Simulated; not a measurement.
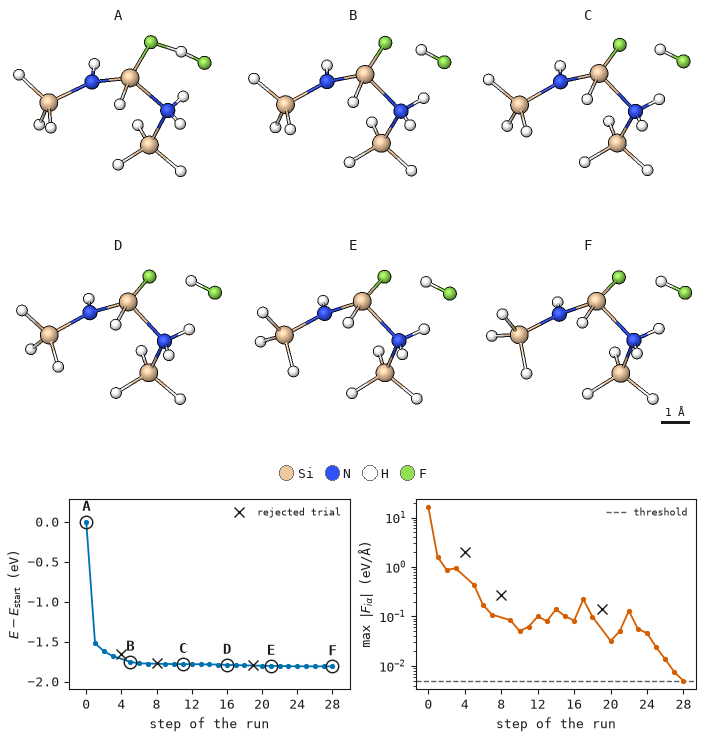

Frames of a relaxation of Si$_{3}$N$_{2}$H$_{11}$F$_{2}$ (multiplicity 2) (started from a transition state, displaced along its imaginary mode), marked on the history of the run. A ball-and-stick model, seen at a tilt.

All numbers below come from UKS PBE0-D4/def2-TZVP.

Input
```yaml
crystal:
  periodic: [false, false, false]
  atoms:
    - {symbol: Si, position_ang: [-0.103758, -0.088226, 1.423422]}
    - {symbol: N, position_ang: [1.496155, 0.385894, 0.462379]}
    - {symbol: Si, position_ang: [1.368274, 0.090371, -1.349548]}
    - {symbol: N, position_ang: [-1.359719, -0.226186, 0.265108]}
    - {symbol: Si, position_ang: [-2.206616, -1.593709, -0.382525]}
    - {symbol: H, position_ang: [0.319732, -1.546490, 1.601158]}
    - {symbol: H, position_ang: [0.594082, 2.468533, 1.168855]}
    - {symbol: F, position_ang: [-0.416835, 1.872175, 1.411940]}
    - {symbol: H, position_ang: [1.625407, 1.177812, 0.652024]}
    - {symbol: F, position_ang: [1.423946, 2.905421, 0.826924]}
    - {symbol: H, position_ang: [2.270950, -0.152411, 0.839908]}
    - {symbol: H, position_ang: [2.746894, 0.276072, -1.866270]}
    - {symbol: H, position_ang: [0.410031, 1.055070, -1.894453]}
    - {symbol: H, position_ang: [0.948521, -1.335570, -1.524663]}
    - {symbol: H, position_ang: [-1.782434, 0.683986, 0.111859]}
    - {symbol: H, position_ang: [-3.580866, -1.701342, 0.166705]}
    - {symbol: H, position_ang: [-1.441656, -2.816598, -0.055141]}
    - {symbol: H, position_ang: [-2.311908, -1.454603, -1.857684]}
basis:
  gaussian: {orbitals: def2-TZVP}
magnetization: {spin_polarized: true, initial_magnetization: 1}
hamiltonian: {xc: pbe0, dispersion: d4}
relax: {f_tol: 0.005, max_steps: 200}
```

Launched with:
```bash
dft run in.yaml --threads 4 --pin off --events-out ev --progress --plain --max-ram 66560MiB --backend cuda --devices 0, --max-vram 37GiB
```

Q: What happens along the run?

A: The largest move after the best rigid fit is that of H16, 1.21 Å. By element the largest moves are H 1.21 Å, F 0.42 Å, Si 0.40 Å, N 0.30 Å. Among the contacts that change: H7–F8 1.199 → 1.550 Å, Si1–F8 1.985 → 1.749 Å, N2–H9 0.825 → 1.026 Å, H7–F10 0.998 → 0.953 Å. Among the angles between lasting bonds that change: Si1–N4–Si5 132.4° → 123.6°, Si1–N4–H15 109.6° → 116.9°, N4–Si1–H6 101.8° → 94.6°. Among other motions, groups turn about N4–Si5 by about 55°. Over 25 accepted moves (28 points after the start) the energy falls by 1.809 eV. The largest force component goes from 16 to 0.005 eV/Å. The line search rejected the trial steps at points 4, 8, 19 of the run, counted from 0. The run took about 70 s of wall time on a shared GPU. From step 0 to 5: H atoms move most (0.21 Å), energy −1.752 eV. From step 5 to 11: H16 moves most (0.18 Å), energy −0.029 eV. From step 11 to 16: H16 moves most (0.38 Å), energy −0.009 eV. From step 16 to 21: H16 moves most (0.36 Å), energy −0.013 eV. From step 21 to 28: H18 moves most (0.26 Å), energy −0.005 eV.

| step | E − E(0), eV | largest force component, eV/Å | note |
| --- | --- | --- | --- |
| 0 | 0.0000 | 16.0006 |  |
| 1 | -1.5199 | 1.6074 |  |
| 2 | -1.6185 | 0.8773 |  |
| 3 | -1.6795 | 0.9376 |  |
| 4 | -1.6533 | 1.9912 | rejected |
| 5 | -1.7516 | 0.4358 |  |
| 6 | -1.7719 | 0.1700 |  |
| 7 | -1.7733 | 0.1083 |  |
| 8 | -1.7710 | 0.2689 | rejected |
| 9 | -1.7789 | 0.0842 |  |
| 10 | -1.7801 | 0.0508 |  |
| 11 | -1.7809 | 0.0616 |  |
| 12 | -1.7818 | 0.1001 |  |
| 13 | -1.7828 | 0.0801 |  |
| 14 | -1.7846 | 0.1396 |  |
| 15 | -1.7865 | 0.1010 |  |
| 16 | -1.7904 | 0.0828 |  |
| 17 | -1.7922 | 0.2210 |  |
| 18 | -1.7968 | 0.0988 |  |
| 19 | -1.7902 | 0.1424 | rejected |
| 20 | -1.8008 | 0.0322 |  |
| 21 | -1.8033 | 0.0501 |  |
| 22 | -1.8050 | 0.1303 |  |
| 23 | -1.8068 | 0.0559 |  |
| 24 | -1.8077 | 0.0459 |  |
| 25 | -1.8084 | 0.0239 |  |
| 26 | -1.8086 | 0.0136 |  |
| 27 | -1.8087 | 0.0075 |  |
| 28 | -1.8087 | 0.0050 |  |

Hardware: one NVIDIA H100 GPU, with 4 threads of AMD EPYC 7R13. The host and GPU were shared with other jobs. The program was a development build.
